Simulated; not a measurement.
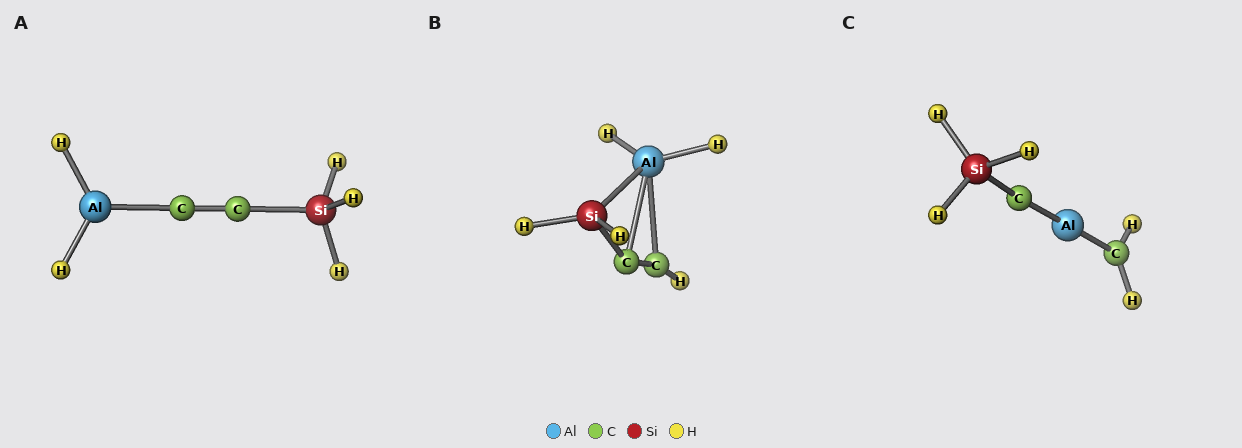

3 stationary structures of one formula. Geometries: PBE0-D4/def2-TZVP. Electronic energies: RHF-CCSD(T) (frozen core)/def2-TZVPP, without zero-point energy. No frequency run is at hand to confirm each as a minimum. Each is one conformer, not always the lowest.

Rank them by energy, lowest first.

Answer. A is lowest; B lies 0.560 eV above it, C lies 3.714 eV above it.

Timing: 3 timed runs behind this (CCSD(T)/def2-TZVPP; inputs of 9 atoms) took 63 s to 2.3 min of wall time each, on 2 threads of Arm Neoverse V2. The hosts were shared with other jobs. The program was a development build.
